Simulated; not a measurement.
## Run report: GeClF, geometry relaxation

- system: GeClF
- method: MP2/6-31G*, RHF

The geometry comes from this level: PBE0-D4/def2-TZVP. Figures and captions count atoms from 1; the log counts them from 0 in places.

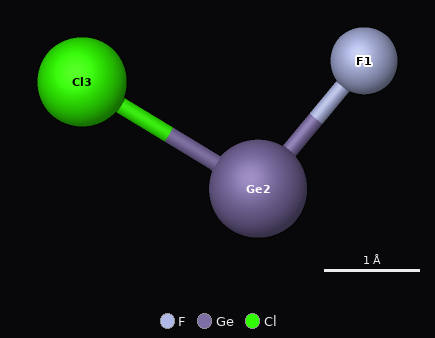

Fig. 1: The starting structure (ball-and-stick view, seen on its broad side; atoms are numbered from 1 in the order of the input). Sticks mark near contacts.

Input:
```yaml
basis:
  gaussian: {orbitals: "6-31G*"}
crystal:
  periodic: [false, false, false]
  atoms:
    - {symbol: F, position_ang: [0.110400, 1.418700, 0.206200]}
    - {symbol: Ge, position_ang: [-0.762800, 0.035600, -0.410300]}
    - {symbol: Cl, position_ang: [0.641600, -1.519100, 0.191000]}
correlation: {method: mp2}
relax: {f_tol: 0.002}
output: {orbitals: {seedname: orbitals}}
```

Run as:
```bash
dft run input.yaml --threads 1 --pin off --max-ram 3480MiB --events-out events.jsonl --progress --plain --runs-dir runs
```

Log:
```
The last accepted step is kept in runs//last_step.txt (removed where the run ends without a failure and the disk answers)
Functional definition: HF
  name "HF"
  exchange = exact_x
  correlation = 0
these checks for a lower state are left out or cut short: cluster_reference
677 factors; integrals over basis functions are off by at most 1.6e-4 eV
mean field evaluation 1: about -71674.9977 eV, gradient 3.0e1 eV
mean field evaluation 2: about -71675.0180 eV, gradient 3.0e1 eV
mean field evaluation 4: about -71676.9144 eV, gradient 1.9e0 eV
mean field evaluation 8: about -71676.9372 eV, gradient 4.6e-4 eV
mean field -71676.93723856 eV, -2634.0788591440 hartree, gradient 9.1e-6 eV, S^2 0.000000; 0 other end points of the search recorded, 0 dependent functions left out
15 core orbitals not correlated: weight in the atoms' cores, before any rotation towards them, 1.000 or more for the frozen orbitals, at most 0.000 for the correlated occupied ones
reference -71676.93723856 eV, -2634.0788591440 hartree; 14, 14 occupied and 40, 40 virtual orbitals, 677 factors
second order -14.91368587 eV of doubles, -0.00000000 eV of singles
the calculation of the forces begins
relax step   1: F+E_penalty+E_count = -71691.85092443 eV  Δ(F+E_penalty+E_count) = +0.000e0 eV  max|allowed force component| = 1.039e-1 eV/Å  Δτ_max = 0.0000 Å  (49 SCF iters, accepted)
these checks for a lower state are left out or cut short: starts, cluster_reference, orbital_swaps, neighbouring_geometries, increment
677 factors; integrals over basis functions are off by at most 1.7e-4 eV
mean field evaluation 16: about -71676.9329 eV, gradient 7.5e-1 eV
mean field -71676.93502872 eV, -2634.0787779340 hartree, gradient 1.0e-6 eV, S^2 0.000000; 0 other end points of the search recorded, 0 dependent functions left out
15 core orbitals not correlated: weight in the atoms' cores, before any rotation towards them, 1.000 or more for the frozen orbitals, at most 0.000 for the correlated occupied ones
reference -71676.93502872 eV, -2634.0787779340 hartree; 14, 14 occupied and 40, 40 virtual orbitals, 677 factors
second order -14.91590947 eV of doubles, -0.00000000 eV of singles
the calculation of the forces begins
relax step   2: F+E_penalty+E_count = -71691.85093819 eV  Δ(F+E_penalty+E_count) = -1.376e-5 eV  max|allowed force component| = 6.717e-2 eV/Å  Δτ_max = 0.0182 Å  (43 SCF iters, accepted)
these checks for a lower state are left out or cut short: starts, cluster_reference, orbital_swaps, neighbouring_geometries, increment
677 factors; integrals over basis functions are off by at most 1.7e-4 eV
mean field evaluation 32: about -71676.9375 eV, gradient 3.2e-6 eV
mean field -71676.93746037 eV, -2634.0788672955 hartree, gradient 3.2e-6 eV, S^2 0.000000; 0 other end points of the search recorded, 0 dependent functions left out
15 core orbitals not correlated: weight in the atoms' cores, before any rotation towards them, 1.000 or more for the frozen orbitals, at most 0.000 for the correlated occupied ones
reference -71676.93746037 eV, -2634.0788672955 hartree; 14, 14 occupied and 40, 40 virtual orbitals, 677 factors
second order -14.91401230 eV of doubles, -0.00000000 eV of singles
the calculation of the forces begins
relax step   3: F+E_penalty+E_count = -71691.85147268 eV  Δ(F+E_penalty+E_count) = -5.345e-4 eV  max|allowed force component| = 5.320e-2 eV/Å  Δτ_max = 0.0093 Å  (37 SCF iters, accepted)
these checks for a lower state are left out or cut short: starts, cluster_reference, orbital_swaps, neighbouring_geometries, increment
677 factors; integrals over basis functions are off by at most 1.7e-4 eV
mean field -71676.93927331 eV, -2634.0789339196 hartree, gradient 5.0e-6 eV, S^2 0.000000; 0 other end points of the search recorded, 0 dependent functions left out
15 core orbitals not correlated: weight in the atoms' cores, before any rotation towards them, 1.000 or more for the frozen orbitals, at most 0.000 for the correlated occupied ones
reference -71676.93927331 eV, -2634.0789339196 hartree; 14, 14 occupied and 40, 40 virtual orbitals, 677 factors
second order -14.91225960 eV of doubles, -0.00000000 eV of singles
the calculation of the forces begins
relax step   4: F+E_penalty+E_count = -71691.85153291 eV  Δ(F+E_penalty+E_count) = -6.023e-5 eV  max|allowed force component| = 6.414e-3 eV/Å  Δτ_max = 0.0013 Å  (38 SCF iters, accepted)
these checks for a lower state are left out or cut short: starts, cluster_reference, orbital_swaps, neighbouring_geometries, increment
677 factors; integrals over basis functions are off by at most 1.7e-4 eV
mean field -71676.93916820 eV, -2634.0789300570 hartree, gradient 2.2e-6 eV, S^2 0.000000; 0 other end points of the search recorded, 0 dependent functions left out
15 core orbitals not correlated: weight in the atoms' cores, before any rotation towards them, 1.000 or more for the frozen orbitals, at most 0.000 for the correlated occupied ones
reference -71676.93916820 eV, -2634.0789300570 hartree; 14, 14 occupied and 40, 40 virtual orbitals, 677 factors
second order -14.91236545 eV of doubles, -0.00000000 eV of singles
the calculation of the forces begins
relax step   5: F+E_penalty+E_count = -71691.85153365 eV  Δ(F+E_penalty+E_count) = -7.398e-7 eV  max|allowed force component| = 3.316e-3 eV/Å  Δτ_max = 0.0002 Å  (37 SCF iters, accepted)
these checks for a lower state are left out or cut short: starts, cluster_reference, orbital_swaps, neighbouring_geometries, increment
677 factors; integrals over basis functions are off by at most 1.7e-4 eV
mean field -71676.93911326 eV, -2634.0789280380 hartree, gradient 1.5e-6 eV, S^2 0.000000; 0 other end points of the search recorded, 0 dependent functions left out
15 core orbitals not correlated: weight in the atoms' cores, before any rotation towards them, 1.000 or more for the frozen orbitals, at most 0.000 for the correlated occupied ones
reference -71676.93911326 eV, -2634.0789280380 hartree; 14, 14 occupied and 40, 40 virtual orbitals, 677 factors
second order -14.91242101 eV of doubles, -0.00000000 eV of singles
the calculation of the forces begins
relax step   6: F+E_penalty+E_count = -71691.85153427 eV  Δ(F+E_penalty+E_count) = -6.214e-7 eV  max|allowed force component| = 7.270e-5 eV/Å  Δτ_max = 0.0002 Å  (36 SCF iters, accepted)
these checks for a lower state are left out or cut short: cluster_reference
677 factors; integrals over basis functions are off by at most 1.7e-4 eV
mean field evaluation 64: about -71675.0052 eV, gradient 3.0e1 eV
```

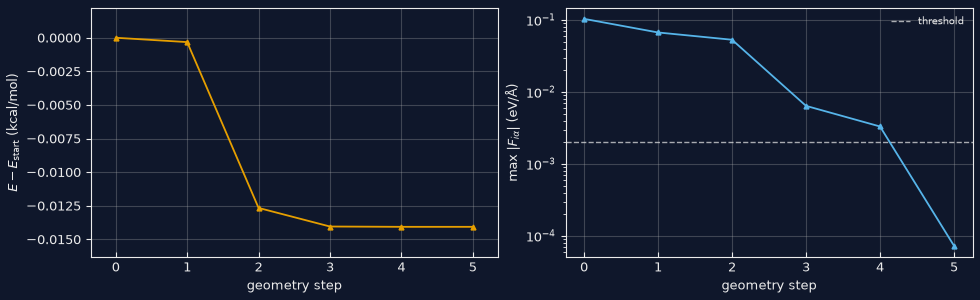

Fig. 2: Progress of the relaxation, step by step (the first geometry is step 0 here and step 1 in the log). After 5 geometry steps the energy has fallen by 0.01 kcal/mol. The largest force component goes from 0.1 to under 0.0001 eV/Å. Cl3 moves most after the best rigid fit: 0.009 Å. Largest moves by element: Cl 0.009 Å, F 0.008 Å, Ge 0.006 Å. Among the contacts that change: Ge2–Cl3 2.180 → 2.184 Å. (Atoms are counted from 1 in the order of the input.)

```
mean field -71676.93911326 eV, -2634.0789280380 hartree, gradient 1.5e-6 eV, S^2 0.000000; 1 other end points of the search recorded, 0 dependent functions left out
15 core orbitals not correlated: weight in the atoms' cores, before any rotation towards them, 1.000 or more for the frozen orbitals, at most 0.000 for the correlated occupied ones
reference -71676.93911326 eV, -2634.0789280380 hartree; 14, 14 occupied and 40, 40 virtual orbitals, 677 factors
second order -14.91242101 eV of doubles, -0.00000000 eV of singles
the calculation of the forces begins
Total energy: -71691.85153427 eV, -2634.6269494021 hartree
Atom 0 at     0.105780     1.424973     0.204341 Å, force     0.000033     0.000037     0.000022 eV/Å
Atom 1 at    -0.758606     0.038090    -0.407768 Å, force    -0.000012    -0.000073    -0.000014 eV/Å
Atom 2 at     0.642027    -1.527864     0.190327 Å, force    -0.000021     0.000036    -0.000008 eV/Å
Dipole moment:    -0.404584     0.030099    -0.216365 e Å
Checks for a lower state left out: cluster_reference
```

Trajectory as extended XYZ (Å, eV, eV/Å), 6 frames, from step=1 to step=6:
```
3
Properties=species:S:1:pos:R:3:forces:R:3 step=1 energy=-71691.85092
F     0.1104    1.4187    0.2062   -0.0626  -0.0361  -0.0377
Ge   -0.7628    0.0356   -0.4103    0.0369   0.1039   0.0307
Cl    0.6416   -1.5191    0.1910    0.0258  -0.0678   0.0070
3
Properties=species:S:1:pos:R:3:forces:R:3 step=2 energy=-71691.85094
F     0.1014    1.4341    0.2029    0.0072  -0.0672  -0.0030
Ge   -0.7526    0.0367   -0.4047   -0.0418   0.0578  -0.0167
Cl    0.6404   -1.5356    0.1886    0.0346   0.0094   0.0197
3
Properties=species:S:1:pos:R:3:forces:R:3 step=3 energy=-71691.85147
F     0.1059    1.4261    0.2045   -0.0209  -0.0389  -0.0154
Ge   -0.7582    0.0369   -0.4076    0.0052   0.0532   0.0083
Cl    0.6415   -1.5278    0.1900    0.0157  -0.0143   0.0071
3
Properties=species:S:1:pos:R:3:forces:R:3 step=4 energy=-71691.85153
F     0.1057    1.4248    0.2043    0.0041   0.0064   0.0029
Ge   -0.7585    0.0381   -0.4077   -0.0059  -0.0045  -0.0037
Cl    0.6420   -1.5277    0.1903    0.0018  -0.0019   0.0008
3
Properties=species:S:1:pos:R:3:forces:R:3 step=5 energy=-71691.85153
F     0.1058    1.4250    0.2044   -0.0006  -0.0002  -0.0003
Ge   -0.7587    0.0382   -0.4078    0.0033  -0.0024   0.0015
Cl    0.6421   -1.5279    0.1904   -0.0027   0.0026  -0.0012
3
Properties=species:S:1:pos:R:3:forces:R:3 step=6 energy=-71691.85153
F     0.1058    1.4250    0.2043    0.0000   0.0000   0.0000
Ge   -0.7586    0.0381   -0.4078    0.0000  -0.0001   0.0000
Cl    0.6420   -1.5279    0.1903    0.0000   0.0000   0.0000
```

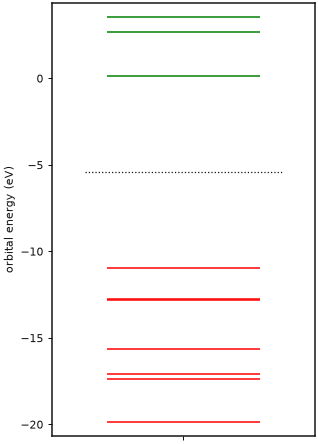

Fig. 3: Orbital energies near the frontier (SCF reference); the dotted line parts filled from empty levels, and levels within 0.02 eV of each other stand side by side. Highest filled −10.98 eV, lowest empty 0.15 eV, 11.13 eV apart.

Key numbers:

| quantity | value |
| --- | --- |
| outcome | converged |
| total energy | −2634.626949 hartree |
| SCF energy | −2634.078928 hartree |
| MP2 energy | −2634.626949 hartree |
| correlation energy | −0.548021 hartree |
| basis functions | 69 |
| largest force | 0.000 eV/Å |
| SCF solution under orbital rotations | stable |
| HOMO of the SCF reference | −10.98 eV |
| LUMO of the SCF reference | 0.15 eV |
| hardware | 1 thread of Arm Neoverse V2, 112 GiB of memory available, shared host |
| wall time | 15 s |
| peak memory | 0.14 GiB |
